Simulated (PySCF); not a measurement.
NMR shielding calculation of C4H12Si

System: C4H12Si, SMILES C[Si](C)(C)C.
Method: PBE0/pcSseg-1 GIAO NMR shielding, X2C with spin-orbit coupling, screened-nuclear two-electron part, Gaussian nuclei, gas phase (PySCF 2.14.0).

The geometry comes from this level: PBE0-D3(BJ)/def2-SVP. Figures and captions count atoms from 1; the log counts them from 0 in places.

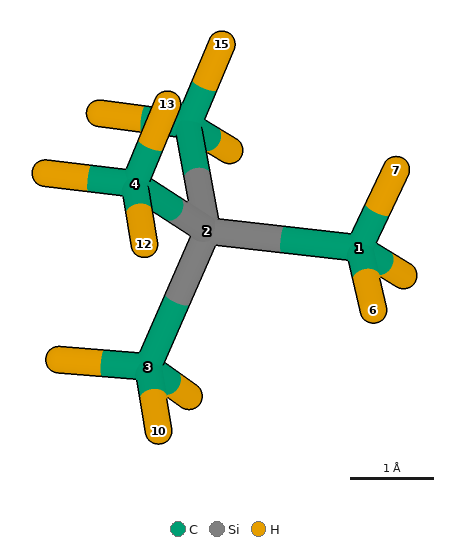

**Figure 1.** The structure (stick view, seen at a tilt; atoms are numbered from 1 in the order of the input).

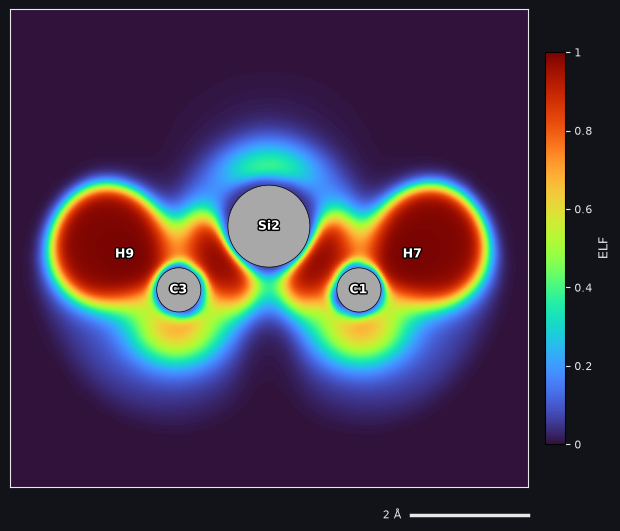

**Figure 2.** Electron localisation function on the plane of atoms Si2, C3 and H9. Grey discs, where drawn, cover atomic cores. Atoms in the plane: C, Si and H.

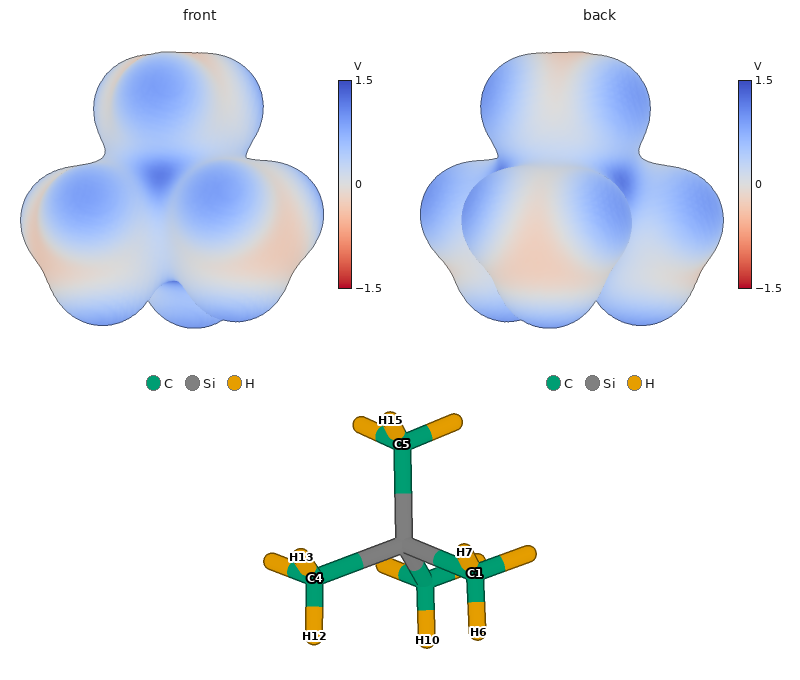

**Figure 3.** The molecular electrostatic potential painted on the density surface at 0.004 e/bohr³, seen face on and from behind; red is negative and blue positive. The bare structure is drawn below in the same view. Its dipole moment is zero.

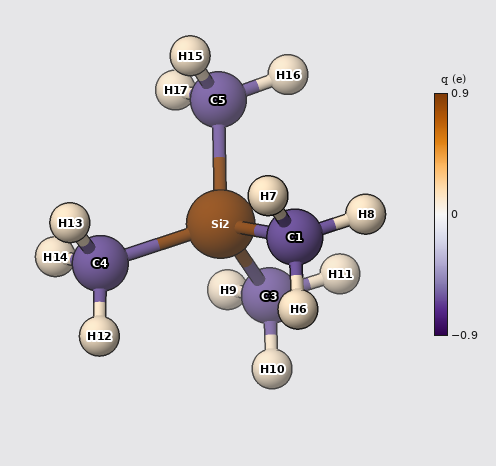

**Figure 4.** Mulliken charges, as the colour of each atom (ball-and-stick view, seen at a tilt; atoms are numbered from 1 in the order of the input). By element: C −0.62, Si +0.86 and H +0.14 e.

These pictures come from the run below.

### Input file
```
{"job": {"xc": "PBE0", "basis": {"default": "pcSseg-1"}, "rel": "so", "kind": "hnmr"}, "charge": 0, "multiplicity": 1}
C     -0.714901    -0.887107    -1.500911
Si    -0.002132     0.000242     0.000954
C      0.283245     1.814818    -0.420291
C     -1.209235    -0.128727     1.441804
C      1.636680    -0.796252     0.481509
H     -1.673906    -0.442947    -1.811461
H     -0.890303    -1.953260    -1.285280
H     -0.024002    -0.827997    -2.357269
H      0.699164     2.364066     0.439312
H     -0.658314     2.307274    -0.711795
H      0.989724     1.919225    -1.259404
H     -2.179362     0.329657     1.191324
H     -1.395322    -1.180289     1.713161
H     -0.817590     0.383590     2.335218
H      1.504773    -1.860489     0.734374
H      2.366016    -0.735022    -0.342152
H      2.078485    -0.295802     1.358127
```

The first line tells a small driver script what to run in PySCF; the rest is the geometry in Å.

Launch command:
```bash
OMP_NUM_THREADS=1 python <driver script> task.json out
```

### The program's output
```
spin-free SCF
coarse grid: 13408 points
cycle   1  E = -449.3327870812  dE = -7.921e-03  |g| = 5.630e-01  |ddm| = 3.402e+00
cycle   2  E = -449.3158679230  dE =  1.692e-02  |g| = 6.163e-01  |ddm| = 9.488e-01
cycle   3  E = -449.4160195763  dE = -1.002e-01  |g| = 1.294e-02  |ddm| = 5.170e-01
cycle   4  E = -449.4160514277  dE = -3.185e-05  |g| = 9.541e-03  |ddm| = 3.228e-02
cycle   5  E = -449.4160761575  dE = -2.473e-05  |g| = 3.104e-04  |ddm| = 1.181e-02
cycle   6  E = -449.4160761748  dE = -1.729e-08  |g| = 7.735e-05  |ddm| = 5.790e-04
final grid: 121224 points
cycle   7  E = -449.4446756158  dE = -2.396e-05  |g| = 8.021e-03  |ddm| = 2.177e-02
cycle   8  E = -449.4446717764  dE =  3.839e-06  |g| = 8.971e-03  |ddm| = 1.314e-02
cycle   9  E = -449.4446921882  dE = -2.041e-05  |g| = 1.619e-04  |ddm| = 6.781e-03
cycle  10  E = -449.4446921921  dE = -3.918e-09  |g| = 6.353e-05  |ddm| = 2.661e-04
converged SCF energy = -449.4446921921
two-component SCF
cycle   1  E = -449.4445673203  dE = -4.494e+02  |FDS-SDF| = 6.631e-02
cycle   2  E = -449.4447355260  dE = -1.682e-04  |FDS-SDF| = 3.568e-03
cycle   3  E = -449.4447364055  dE = -8.795e-07  |FDS-SDF| = 1.227e-04
cycle   4  E = -449.4447364129  dE = -7.413e-09  |FDS-SDF| = 5.191e-05
converged, E = -449.4447364129

Field gradients (au) and densities at the nuclei (bohr^-3)
atom        Vxx        Vyy        Vzz        centre      nuclear mean
  0 C      0.0531     0.0536    -0.1067        114.455        114.455
  1 Si    -0.0000    -0.0010     0.0010       1576.066       1576.046
  2 C      0.0532     0.0536    -0.1068        114.455        114.455
  3 C      0.0533     0.0534    -0.1066        114.455        114.455
  4 C      0.0532     0.0534    -0.1066        114.455        114.455
  5 H     -0.1466    -0.1524     0.2989          0.372          0.372
  6 H     -0.1464    -0.1521     0.2985          0.372          0.372
  7 H     -0.1463    -0.1520     0.2982          0.372          0.372
  8 H     -0.1465    -0.1523     0.2988          0.372          0.372
  9 H     -0.1464    -0.1521     0.2984          0.372          0.372
 10 H     -0.1463    -0.1520     0.2983          0.372          0.372
 11 H     -0.1464    -0.1521     0.2984          0.372          0.372
 12 H     -0.1464    -0.1520     0.2984          0.372          0.372
 13 H     -0.1464    -0.1520     0.2984          0.372          0.372
 14 H     -0.1464    -0.1521     0.2985          0.372          0.372
 15 H     -0.1464    -0.1520     0.2984          0.372          0.372
 16 H     -0.1464    -0.1520     0.2983          0.372          0.372

Core orbital energies (eV)
atom   shell        mean    spread
  1 Si 1s        -1806.565   0.000
  1 Si 2s         -145.008   0.000
  1 Si 3s          -18.804   0.000
  1 Si 2p1/2       -99.508   0.000
  1 Si 2p3/2       -98.868   0.000

Shielding tensors (ppm)
atom      isotropic    diamagn.    paramagn.     s11        s22        s33       span
  0 C       184.57      255.16      -70.59     181.87     181.92     189.93       8.06
  1 Si      341.00      867.33     -526.33     340.88     340.93     341.20       0.31
  2 C       184.55      255.16      -70.61     181.83     181.89     189.93       8.10
  3 C       184.61      255.12      -70.51     181.89     181.94     189.99       8.10
  4 C       184.57      255.14      -70.57     181.80     181.92     189.99       8.18
  5 H        31.25       31.25        0.00      27.11      28.70      37.96      10.85
  6 H        31.25       31.26       -0.00      27.11      28.72      37.94      10.83
  7 H        31.26       31.27       -0.01      27.11      28.74      37.92      10.81
  8 H        31.26       31.26       -0.00      27.11      28.71      37.95      10.84
  9 H        31.25       31.26       -0.00      27.11      28.72      37.94      10.83
 10 H        31.26       31.27       -0.01      27.12      28.73      37.93      10.81
 11 H        31.25       31.24        0.01      27.10      28.71      37.95      10.84
 12 H        31.25       31.25        0.01      27.10      28.71      37.95      10.84
 13 H        31.26       31.25        0.00      27.11      28.72      37.94      10.83
 14 H        31.26       31.26       -0.00      27.11      28.71      37.95      10.84
 15 H        31.26       31.27       -0.01      27.11      28.72      37.94      10.83
 16 H        31.26       31.26       -0.01      27.11      28.72      37.94      10.83
```

### Results in brief

```csv
quantity,value
outcome,converged
total energy,−449.444736 hartree
HOMO,−8.35 eV
LUMO,1.08 eV
dipole moment,0.00 D
"isotropic shielding, C",184.5 to 184.6 ppm
"isotropic shielding, Si",341.0 ppm
"isotropic shielding, H",31.3 ppm
hardware,"1 CPU thread, shared host"
wall time,44 s
peak memory,1.3 GiB
```

Hardware used: one thread of Arm Neoverse V2. The machine was shared with other jobs.
